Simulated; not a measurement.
## Molecular dynamics, with input and output: CH5BO (part 1 of 5)

CH5BO, computed with RKS PBE0-D4/def2-SVP.

It belongs to a series of runs on one base structure; here: dynamics from the start.

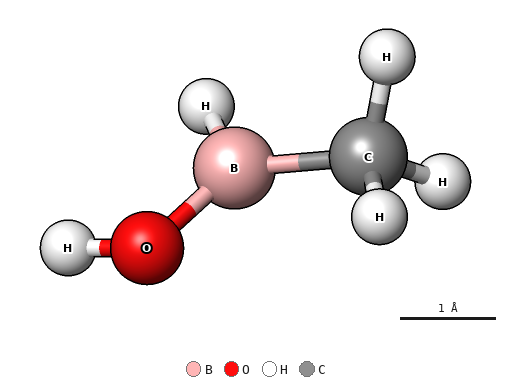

Figure 1. The starting structure (ball-and-stick view, seen at a tilt).

Key numbers

| quantity | value |
| --- | --- |
| outcome | finished |
| mean temperature over the second half | 148 K |
| trajectory | 250 steps, 62.5 fs |
| ensemble | nve |
| temperature in the input | 300.0 K |
| time step | 0.25 fs |
| potential energy (last step) | −3835.8404 eV |
| mean-field energy (last step) | −3835.7699 eV |
| largest force (length of the vector) (last step) | 1.636 eV/Å |
| hardware | 1 thread of Arm Neoverse V1, 24 GiB of memory available, shared host |
| wall time | 6.6 min |
| peak memory | 0.11 GiB |

Remarks

So short a trajectory is not equilibrated.

Input
```yaml
crystal:
  periodic: [false, false, false]
  atoms:
    - { symbol: B, position_ang: [0.017344, -0.11163, 0.010497] }
    - { symbol: O, position_ang: [-0.018753, 0.1205, 1.343712] }
    - { symbol: H, position_ang: [-0.899457, 0.016488, 1.71683] }
    - { symbol: C, position_ang: [1.373109, 0.01074, -0.759124] }
    - { symbol: H, position_ang: [1.614361, -0.948793, -1.248374] }
    - { symbol: H, position_ang: [1.278673, 0.743106, -1.579151] }
    - { symbol: H, position_ang: [2.215383, 0.302599, -0.115054] }
    - { symbol: H, position_ang: [-1.01556, -0.41451, -0.563036] }
basis:
  gaussian: { orbitals: def2-SVP }
hamiltonian:
  xc: pbe0
  dispersion: d4
md:
  timestep: 0.25
  n_steps: 250
  ensemble: nve
  temperature: 300.0
  initial_velocities: maxwell_boltzmann
  seed: 877954
```

Command:
```bash
dft run input.yaml --threads 1 --pin off --max-ram 2048MiB --backend cpu --events-out ev --progress --plain --runs-dir out
```

Log
```
Engine: dft, aarch64-unknown-linux-gnu
Functional definition: PBE0
  parameter a = 0.25
  parameter kappa = 0.804
  parameter beta = 0.06672455060314922
  exchange = (1 - a)*pbe_x(kappa = kappa, mu = beta*pi^2/3) + a*exact_x
  correlation = pbe_c(beta = beta)
742 factors; integrals over basis functions are off by at most 3.7e-4 eV
mean field evaluation 1: about -3829.9521 eV, gradient 5.3e1 eV
mean field evaluation 2: about -3826.3931 eV, gradient 6.8e1 eV
mean field evaluation 4: about -3835.8747 eV, gradient 2.0e0 eV
mean field evaluation 8: about -3835.8813 eV, gradient 6.2e-2 eV
mean field -3835.88131573 eV, -140.9660382993 hartree, gradient 3.6e-5 eV, S^2 0.000000; 0 other end points of the search recorded, 0 dependent functions left out
the calculation of the forces begins
reference -3835.88133839 eV, -140.9660391320 hartree; 12, 12 occupied and 55, 55 virtual orbitals, 742 factors
md step     0: t =     0.00 fs  T =   300.0 K  F+E_penalty+E_count = -3835.95169825 eV  E_kin = 0.232668 eV  conserved = -3835.71903025 eV  (22 SCF iters)
these checks for a lower state are left out or cut short: starts, cluster_reference, orbital_swaps, neighbouring_geometries, increment
742 factors; integrals over basis functions are off by at most 3.7e-4 eV
mean field evaluation 16: about -3835.8811 eV, gradient 5.9e-4 eV
mean field -3835.87910199 eV, -140.9659569458 hartree, gradient 3.2e-5 eV, S^2 0.000000; 0 other end points of the search recorded, 0 dependent functions left out
the calculation of the forces begins
reference -3835.87912461 eV, -140.9659577770 hartree; 12, 12 occupied and 55, 55 virtual orbitals, 742 factors
md step     1: t =     0.25 fs  T =   297.2 K  F+E_penalty+E_count = -3835.94947943 eV  E_kin = 0.230466 eV  conserved = -3835.71901380 eV  (24 SCF iters)
[... from here on the SCF iterations and repeated set-up lines of each step are left out, up to the last step ...]
md step     2: t =     0.50 fs  T =   288.9 K  F+E_penalty+E_count = -3835.94304681 eV  E_kin = 0.224067 eV  conserved = -3835.71898008 eV  (24 SCF iters)
md step     3: t =     0.75 fs  T =   275.9 K  F+E_penalty+E_count = -3835.93291239 eV  E_kin = 0.213980 eV  conserved = -3835.71893270 eV  (24 SCF iters)
md step     4: t =     1.00 fs  T =   259.1 K  F+E_penalty+E_count = -3835.91980973 eV  E_kin = 0.200934 eV  conserved = -3835.71887590 eV  (24 SCF iters)
md step     5: t =     1.25 fs  T =   239.6 K  F+E_penalty+E_count = -3835.90462703 eV  E_kin = 0.185813 eV  conserved = -3835.71881420 eV  (23 SCF iters)
md step     6: t =     1.50 fs  T =   218.7 K  F+E_penalty+E_count = -3835.88833540 eV  E_kin = 0.169583 eV  conserved = -3835.71875205 eV  (22 SCF iters)
md step     7: t =     1.75 fs  T =   197.6 K  F+E_penalty+E_count = -3835.87191691 eV  E_kin = 0.153223 eV  conserved = -3835.71869369 eV  (22 SCF iters)
md step     8: t =     2.00 fs  T =   177.5 K  F+E_penalty+E_count = -3835.85629665 eV  E_kin = 0.137654 eV  conserved = -3835.71864284 eV  (21 SCF iters)
md step     9: t =     2.25 fs  T =   159.5 K  F+E_penalty+E_count = -3835.84228241 eV  E_kin = 0.123680 eV  conserved = -3835.71860255 eV  (21 SCF iters)
md step    10: t =     2.50 fs  T =   144.3 K  F+E_penalty+E_count = -3835.83051548 eV  E_kin = 0.111940 eV  conserved = -3835.71857504 eV  (21 SCF iters)
md step    11: t =     2.75 fs  T =   132.6 K  F+E_penalty+E_count = -3835.82143482 eV  E_kin = 0.102873 eV  conserved = -3835.71856148 eV  (21 SCF iters)
md step    12: t =     3.00 fs  T =   124.7 K  F+E_penalty+E_count = -3835.81525709 eV  E_kin = 0.096695 eV  conserved = -3835.71856212 eV  (21 SCF iters)
md step    13: t =     3.25 fs  T =   120.4 K  F+E_penalty+E_count = -3835.81197231 eV  E_kin = 0.093396 eV  conserved = -3835.71857628 eV  (21 SCF iters)
md step    14: t =     3.50 fs  T =   119.6 K  F+E_penalty+E_count = -3835.81135501 eV  E_kin = 0.092753 eV  conserved = -3835.71860239 eV  (21 SCF iters)
md step    15: t =     3.75 fs  T =   121.7 K  F+E_penalty+E_count = -3835.81298913 eV  E_kin = 0.094351 eV  conserved = -3835.71863821 eV  (21 SCF iters)
md step    16: t =     4.00 fs  T =   125.9 K  F+E_penalty+E_count = -3835.81630391 eV  E_kin = 0.097623 eV  conserved = -3835.71868105 eV  (20 SCF iters)
md step    17: t =     4.25 fs  T =   131.4 K  F+E_penalty+E_count = -3835.82061783 eV  E_kin = 0.101890 eV  conserved = -3835.71872789 eV  (20 SCF iters)
md step    18: t =     4.50 fs  T =   137.2 K  F+E_penalty+E_count = -3835.82518761 eV  E_kin = 0.106412 eV  conserved = -3835.71877559 eV  (22 SCF iters)
md step    19: t =     4.75 fs  T =   142.4 K  F+E_penalty+E_count = -3835.82925962 eV  E_kin = 0.110439 eV  conserved = -3835.71882096 eV  (22 SCF iters)
md step    20: t =     5.00 fs  T =   146.0 K  F+E_penalty+E_count = -3835.83212181 eV  E_kin = 0.113261 eV  conserved = -3835.71886090 eV  (24 SCF iters)
md step    21: t =     5.25 fs  T =   147.3 K  F+E_penalty+E_count = -3835.83315442 eV  E_kin = 0.114262 eV  conserved = -3835.71889240 eV  (22 SCF iters)
md step    22: t =     5.50 fs  T =   145.7 K  F+E_penalty+E_count = -3835.83187828 eV  E_kin = 0.112966 eV  conserved = -3835.71891268 eV  (22 SCF iters)
md step    23: t =     5.75 fs  T =   140.6 K  F+E_penalty+E_count = -3835.82799901 eV  E_kin = 0.109080 eV  conserved = -3835.71891930 eV  (22 SCF iters)
md step    24: t =     6.00 fs  T =   132.2 K  F+E_penalty+E_count = -3835.82144465 eV  E_kin = 0.102534 eV  conserved = -3835.71891043 eV  (22 SCF iters)
md step    25: t =     6.25 fs  T =   120.6 K  F+E_penalty+E_count = -3835.81239275 eV  E_kin = 0.093508 eV  conserved = -3835.71888512 eV  (22 SCF iters)
md step    26: t =     6.50 fs  T =   106.3 K  F+E_penalty+E_count = -3835.80128207 eV  E_kin = 0.082438 eV  conserved = -3835.71884391 eV  (22 SCF iters)
md step    27: t =     6.75 fs  T =    90.3 K  F+E_penalty+E_count = -3835.78880211 eV  E_kin = 0.070013 eV  conserved = -3835.71878892 eV  (22 SCF iters)
md step    28: t =     7.00 fs  T =    73.7 K  F+E_penalty+E_count = -3835.77585583 eV  E_kin = 0.057132 eV  conserved = -3835.71872428 eV  (22 SCF iters)
md step    29: t =     7.25 fs  T =    57.8 K  F+E_penalty+E_count = -3835.76349177 eV  E_kin = 0.044836 eV  conserved = -3835.71865594 eV  (21 SCF iters)
md step    30: t =     7.50 fs  T =    44.1 K  F+E_penalty+E_count = -3835.75280788 eV  E_kin = 0.034217 eV  conserved = -3835.71859136 eV  (21 SCF iters)
md step    31: t =     7.75 fs  T =    33.9 K  F+E_penalty+E_count = -3835.74483467 eV  E_kin = 0.026296 eV  conserved = -3835.71853850 eV  (21 SCF iters)
md step    32: t =     8.00 fs  T =    28.2 K  F+E_penalty+E_count = -3835.74041257 eV  E_kin = 0.021908 eV  conserved = -3835.71850438 eV  (18 SCF iters)
md step    33: t =     8.25 fs  T =    27.8 K  F+E_penalty+E_count = -3835.74008325 eV  E_kin = 0.021589 eV  conserved = -3835.71849377 eV  (18 SCF iters)
md step    34: t =     8.50 fs  T =    32.9 K  F+E_penalty+E_count = -3835.74401456 eV  E_kin = 0.025506 eV  conserved = -3835.71850847 eV  (18 SCF iters)
md step    35: t =     8.75 fs  T =    43.1 K  F+E_penalty+E_count = -3835.75197388 eV  E_kin = 0.033427 eV  conserved = -3835.71854661 eV  (22 SCF iters)
md step    36: t =     9.00 fs  T =    57.7 K  F+E_penalty+E_count = -3835.76335662 eV  E_kin = 0.044753 eV  conserved = -3835.71860313 eV  (21 SCF iters)
md step    37: t =     9.25 fs  T =    75.6 K  F+E_penalty+E_count = -3835.77726452 eV  E_kin = 0.058594 eV  conserved = -3835.71867074 eV  (21 SCF iters)
md step    38: t =     9.50 fs  T =    95.3 K  F+E_penalty+E_count = -3835.79261940 eV  E_kin = 0.073878 eV  conserved = -3835.71874118 eV  (21 SCF iters)
md step    39: t =     9.75 fs  T =   115.4 K  F+E_penalty+E_count = -3835.80829166 eV  E_kin = 0.089485 eV  conserved = -3835.71880663 eV  (21 SCF iters)
md step    40: t =    10.00 fs  T =   134.6 K  F+E_penalty+E_count = -3835.82322292 eV  E_kin = 0.104362 eV  conserved = -3835.71886082 eV  (21 SCF iters)
md step    41: t =    10.25 fs  T =   151.7 K  F+E_penalty+E_count = -3835.83652589 eV  E_kin = 0.117626 eV  conserved = -3835.71889962 eV  (22 SCF iters)
md step    42: t =    10.50 fs  T =   165.9 K  F+E_penalty+E_count = -3835.84755169 eV  E_kin = 0.128631 eV  conserved = -3835.71892116 eV  (22 SCF iters)
md step    43: t =    10.75 fs  T =   176.6 K  F+E_penalty+E_count = -3835.85592181 eV  E_kin = 0.136996 eV  conserved = -3835.71892559 eV  (23 SCF iters)
md step    44: t =    11.00 fs  T =   183.9 K  F+E_penalty+E_count = -3835.86152807 eV  E_kin = 0.142613 eV  conserved = -3835.71891480 eV  (22 SCF iters)
md step    45: t =    11.25 fs  T =   187.8 K  F+E_penalty+E_count = -3835.86450658 eV  E_kin = 0.145615 eV  conserved = -3835.71889167 eV  (22 SCF iters)
md step    46: t =    11.50 fs  T =   188.7 K  F+E_penalty+E_count = -3835.86519431 eV  E_kin = 0.146335 eV  conserved = -3835.71885953 eV  (22 SCF iters)
md step    47: t =    11.75 fs  T =   187.3 K  F+E_penalty+E_count = -3835.86407594 eV  E_kin = 0.145254 eV  conserved = -3835.71882207 eV  (22 SCF iters)
md step    48: t =    12.00 fs  T =   184.3 K  F+E_penalty+E_count = -3835.86172670 eV  E_kin = 0.142944 eV  conserved = -3835.71878286 eV  (22 SCF iters)
md step    49: t =    12.25 fs  T =   180.5 K  F+E_penalty+E_count = -3835.85875637 eV  E_kin = 0.140011 eV  conserved = -3835.71874491 eV  (22 SCF iters)
md step    50: t =    12.50 fs  T =   176.7 K  F+E_penalty+E_count = -3835.85575886 eV  E_kin = 0.137048 eV  conserved = -3835.71871098 eV  (22 SCF iters)
md step    51: t =    12.75 fs  T =   173.5 K  F+E_penalty+E_count = -3835.85326835 eV  E_kin = 0.134585 eV  conserved = -3835.71868318 eV  (22 SCF iters)
md step    52: t =    13.00 fs  T =   171.6 K  F+E_penalty+E_count = -3835.85172480 eV  E_kin = 0.133062 eV  conserved = -3835.71866298 eV  (22 SCF iters)
md step    53: t =    13.25 fs  T =   171.2 K  F+E_penalty+E_count = -3835.85144935 eV  E_kin = 0.132798 eV  conserved = -3835.71865122 eV  (22 SCF iters)
md step    54: t =    13.50 fs  T =   172.8 K  F+E_penalty+E_count = -3835.85263000 eV  E_kin = 0.133982 eV  conserved = -3835.71864812 eV  (22 SCF iters)
md step    55: t =    13.75 fs  T =   176.2 K  F+E_penalty+E_count = -3835.85531726 eV  E_kin = 0.136664 eV  conserved = -3835.71865336 eV  (22 SCF iters)
md step    56: t =    14.00 fs  T =   181.5 K  F+E_penalty+E_count = -3835.85942831 eV  E_kin = 0.140762 eV  conserved = -3835.71866621 eV  (22 SCF iters)
md step    57: t =    14.25 fs  T =   188.3 K  F+E_penalty+E_count = -3835.86475840 eV  E_kin = 0.146073 eV  conserved = -3835.71868565 eV  (21 SCF iters)
md step    58: t =    14.50 fs  T =   196.4 K  F+E_penalty+E_count = -3835.87099716 eV  E_kin = 0.152287 eV  conserved = -3835.71871047 eV  (22 SCF iters)
md step    59: t =    14.75 fs  T =   205.0 K  F+E_penalty+E_count = -3835.87774829 eV  E_kin = 0.159009 eV  conserved = -3835.71873937 eV  (22 SCF iters)
md step    60: t =    15.00 fs  T =   213.8 K  F+E_penalty+E_count = -3835.88455120 eV  E_kin = 0.165780 eV  conserved = -3835.71877098 eV  (22 SCF iters)
md step    61: t =    15.25 fs  T =   221.9 K  F+E_penalty+E_count = -3835.89090413 eV  E_kin = 0.172100 eV  conserved = -3835.71880383 eV  (22 SCF iters)
md step    62: t =    15.50 fs  T =   228.8 K  F+E_penalty+E_count = -3835.89628918 eV  E_kin = 0.177453 eV  conserved = -3835.71883627 eV  (24 SCF iters)
md step    63: t =    15.75 fs  T =   233.8 K  F+E_penalty+E_count = -3835.90020007 eV  E_kin = 0.181334 eV  conserved = -3835.71886641 eV  (24 SCF iters)
md step    64: t =    16.00 fs  T =   236.3 K  F+E_penalty+E_count = -3835.90217380 eV  E_kin = 0.183282 eV  conserved = -3835.71889201 eV  (24 SCF iters)
md step    65: t =    16.25 fs  T =   235.9 K  F+E_penalty+E_count = -3835.90182658 eV  E_kin = 0.182916 eV  conserved = -3835.71891059 eV  (24 SCF iters)
md step    66: t =    16.50 fs  T =   232.1 K  F+E_penalty+E_count = -3835.89889336 eV  E_kin = 0.179974 eV  conserved = -3835.71891954 eV  (24 SCF iters)
md step    67: t =    16.75 fs  T =   224.8 K  F+E_penalty+E_count = -3835.89326822 eV  E_kin = 0.174352 eV  conserved = -3835.71891641 eV  (24 SCF iters)
md step    68: t =    17.00 fs  T =   214.2 K  F+E_penalty+E_count = -3835.88504075 eV  E_kin = 0.166141 eV  conserved = -3835.71889943 eV  (24 SCF iters)
md step    69: t =    17.25 fs  T =   200.7 K  F+E_penalty+E_count = -3835.87452147 eV  E_kin = 0.155654 eV  conserved = -3835.71886796 eV  (24 SCF iters)
md step    70: t =    17.50 fs  T =   184.9 K  F+E_penalty+E_count = -3835.86224839 eV  E_kin = 0.143425 eV  conserved = -3835.71882307 eV  (22 SCF iters)
md step    71: t =    17.75 fs  T =   167.9 K  F+E_penalty+E_count = -3835.84896689 eV  E_kin = 0.130199 eV  conserved = -3835.71876784 eV  (22 SCF iters)
md step    72: t =    18.00 fs  T =   150.7 K  F+E_penalty+E_count = -3835.83557838 eV  E_kin = 0.116871 eV  conserved = -3835.71870742 eV  (22 SCF iters)
md step    73: t =    18.25 fs  T =   134.6 K  F+E_penalty+E_count = -3835.82305765 eV  E_kin = 0.104409 eV  conserved = -3835.71864858 eV  (21 SCF iters)
md step    74: t =    18.50 fs  T =   120.9 K  F+E_penalty+E_count = -3835.81234599 eV  E_kin = 0.093747 eV  conserved = -3835.71859884 eV  (21 SCF iters)
md step    75: t =    18.75 fs  T =   110.5 K  F+E_penalty+E_count = -3835.80423411 eV  E_kin = 0.085669 eV  conserved = -3835.71856518 eV  (21 SCF iters)
md step    76: t =    19.00 fs  T =   104.1 K  F+E_penalty+E_count = -3835.79925376 eV  E_kin = 0.080701 eV  conserved = -3835.71855268 eV  (21 SCF iters)
md step    77: t =    19.25 fs  T =   101.9 K  F+E_penalty+E_count = -3835.79759878 eV  E_kin = 0.079035 eV  conserved = -3835.71856375 eV  (21 SCF iters)
md step    78: t =    19.50 fs  T =   103.8 K  F+E_penalty+E_count = -3835.79909052 eV  E_kin = 0.080493 eV  conserved = -3835.71859708 eV  (21 SCF iters)
md step    79: t =    19.75 fs  T =   109.0 K  F+E_penalty+E_count = -3835.80319733 eV  E_kin = 0.084549 eV  conserved = -3835.71864821 eV  (21 SCF iters)
md step    80: t =    20.00 fs  T =   116.6 K  F+E_penalty+E_count = -3835.80910396 eV  E_kin = 0.090394 eV  conserved = -3835.71871025 eV  (22 SCF iters)
md step    81: t =    20.25 fs  T =   125.1 K  F+E_penalty+E_count = -3835.81581885 eV  E_kin = 0.097044 eV  conserved = -3835.71877512 eV  (22 SCF iters)
md step    82: t =    20.50 fs  T =   133.4 K  F+E_penalty+E_count = -3835.82230034 eV  E_kin = 0.103465 eV  conserved = -3835.71883488 eV  (22 SCF iters)
md step    83: t =    20.75 fs  T =   140.2 K  F+E_penalty+E_count = -3835.82758139 eV  E_kin = 0.108699 eV  conserved = -3835.71888275 eV  (22 SCF iters)
md step    84: t =    21.00 fs  T =   144.4 K  F+E_penalty+E_count = -3835.83087603 eV  E_kin = 0.111962 eV  conserved = -3835.71891423 eV  (22 SCF iters)
md step    85: t =    21.25 fs  T =   145.4 K  F+E_penalty+E_count = -3835.83165463 eV  E_kin = 0.112728 eV  conserved = -3835.71892671 eV  (22 SCF iters)
md step    86: t =    21.50 fs  T =   142.8 K  F+E_penalty+E_count = -3835.82968543 eV  E_kin = 0.110765 eV  conserved = -3835.71892009 eV  (23 SCF iters)
md step    87: t =    21.75 fs  T =   136.9 K  F+E_penalty+E_count = -3835.82504041 eV  E_kin = 0.106144 eV  conserved = -3835.71889593 eV  (22 SCF iters)
md step    88: t =    22.00 fs  T =   127.9 K  F+E_penalty+E_count = -3835.81807214 eV  E_kin = 0.099215 eV  conserved = -3835.71885729 eV  (22 SCF iters)
md step    89: t =    22.25 fs  T =   116.8 K  F+E_penalty+E_count = -3835.80936665 eV  E_kin = 0.090558 eV  conserved = -3835.71880824 eV  (22 SCF iters)
md step    90: t =    22.50 fs  T =   104.3 K  F+E_penalty+E_count = -3835.79967999 eV  E_kin = 0.080926 eV  conserved = -3835.71875353 eV  (22 SCF iters)
md step    91: t =    22.75 fs  T =    91.8 K  F+E_penalty+E_count = -3835.78986426 eV  E_kin = 0.071166 eV  conserved = -3835.71869783 eV  (21 SCF iters)
md step    92: t =    23.00 fs  T =    80.1 K  F+E_penalty+E_count = -3835.78079110 eV  E_kin = 0.062145 eV  conserved = -3835.71864591 eV  (21 SCF iters)
md step    93: t =    23.25 fs  T =    70.5 K  F+E_penalty+E_count = -3835.77327656 eV  E_kin = 0.054675 eV  conserved = -3835.71860192 eV  (21 SCF iters)
md step    94: t =    23.50 fs  T =    63.8 K  F+E_penalty+E_count = -3835.76801416 eV  E_kin = 0.049445 eV  conserved = -3835.71856924 eV  (21 SCF iters)
md step    95: t =    23.75 fs  T =    60.6 K  F+E_penalty+E_count = -3835.76552069 eV  E_kin = 0.046971 eV  conserved = -3835.71855018 eV  (21 SCF iters)
md step    96: t =    24.00 fs  T =    61.3 K  F+E_penalty+E_count = -3835.76609862 eV  E_kin = 0.047553 eV  conserved = -3835.71854584 eV  (21 SCF iters)
md step    97: t =    24.25 fs  T =    66.1 K  F+E_penalty+E_count = -3835.76981773 eV  E_kin = 0.051262 eV  conserved = -3835.71855610 eV  (21 SCF iters)
md step    98: t =    24.50 fs  T =    74.7 K  F+E_penalty+E_count = -3835.77651640 eV  E_kin = 0.057937 eV  conserved = -3835.71857968 eV  (21 SCF iters)
md step    99: t =    24.75 fs  T =    86.7 K  F+E_penalty+E_count = -3835.78582121 eV  E_kin = 0.067207 eV  conserved = -3835.71861439 eV  (21 SCF iters)
md step   100: t =    25.00 fs  T =   101.2 K  F+E_penalty+E_count = -3835.79718168 eV  E_kin = 0.078524 eV  conserved = -3835.71865746 eV  (21 SCF iters)
md step   101: t =    25.25 fs  T =   117.6 K  F+E_penalty+E_count = -3835.80991509 eV  E_kin = 0.091210 eV  conserved = -3835.71870555 eV  (22 SCF iters)
md step   102: t =    25.50 fs  T =   134.7 K  F+E_penalty+E_count = -3835.82325796 eV  E_kin = 0.104502 eV  conserved = -3835.71875552 eV  (22 SCF iters)
md step   103: t =    25.75 fs  T =   151.6 K  F+E_penalty+E_count = -3835.83641784 eV  E_kin = 0.117614 eV  conserved = -3835.71880428 eV  (22 SCF iters)
md step   104: t =    26.00 fs  T =   167.3 K  F+E_penalty+E_count = -3835.84862346 eV  E_kin = 0.129774 eV  conserved = -3835.71884906 eV  (22 SCF iters)
md step   105: t =    26.25 fs  T =   180.9 K  F+E_penalty+E_count = -3835.85917059 eV  E_kin = 0.140283 eV  conserved = -3835.71888734 eV  (22 SCF iters)
md step   106: t =    26.50 fs  T =   191.5 K  F+E_penalty+E_count = -3835.86746292 eV  E_kin = 0.148546 eV  conserved = -3835.71891693 eV  (24 SCF iters)
md step   107: t =    26.75 fs  T =   198.7 K  F+E_penalty+E_count = -3835.87304817 eV  E_kin = 0.154112 eV  conserved = -3835.71893591 eV  (24 SCF iters)
md step   108: t =    27.00 fs  T =   202.1 K  F+E_penalty+E_count = -3835.87564930 eV  E_kin = 0.156707 eV  conserved = -3835.71894259 eV  (24 SCF iters)
md step   109: t =    27.25 fs  T =   201.5 K  F+E_penalty+E_count = -3835.87519080 eV  E_kin = 0.156255 eV  conserved = -3835.71893569 eV  (23 SCF iters)
md step   110: t =    27.50 fs  T =   197.2 K  F+E_penalty+E_count = -3835.87181775 eV  E_kin = 0.152903 eV  conserved = -3835.71891439 eV  (24 SCF iters)
md step   111: t =    27.75 fs  T =   189.6 K  F+E_penalty+E_count = -3835.86590522 eV  E_kin = 0.147026 eV  conserved = -3835.71887895 eV  (24 SCF iters)
md step   112: t =    28.00 fs  T =   179.5 K  F+E_penalty+E_count = -3835.85805189 eV  E_kin = 0.139221 eV  conserved = -3835.71883083 eV  (22 SCF iters)
md step   113: t =    28.25 fs  T =   168.0 K  F+E_penalty+E_count = -3835.84905364 eV  E_kin = 0.130281 eV  conserved = -3835.71877312 eV  (22 SCF iters)
md step   114: t =    28.50 fs  T =   156.2 K  F+E_penalty+E_count = -3835.83985243 eV  E_kin = 0.121142 eV  conserved = -3835.71871051 eV  (22 SCF iters)
md step   115: t =    28.75 fs  T =   145.5 K  F+E_penalty+E_count = -3835.83145951 eV  E_kin = 0.112810 eV  conserved = -3835.71864925 eV  (22 SCF iters)
md step   116: t =    29.00 fs  T =   137.0 K  F+E_penalty+E_count = -3835.82485679 eV  E_kin = 0.106260 eV  conserved = -3835.71859637 eV  (22 SCF iters)
md step   117: t =    29.25 fs  T =   131.9 K  F+E_penalty+E_count = -3835.82088622 eV  E_kin = 0.102327 eV  conserved = -3835.71855880 eV  (21 SCF iters)
md step   118: t =    29.50 fs  T =   131.0 K  F+E_penalty+E_count = -3835.82014259 eV  E_kin = 0.101600 eV  conserved = -3835.71854209 eV  (21 SCF iters)
md step   119: t =    29.75 fs  T =   134.5 K  F+E_penalty+E_count = -3835.82288781 eV  E_kin = 0.104338 eV  conserved = -3835.71854937 eV  (21 SCF iters)
```
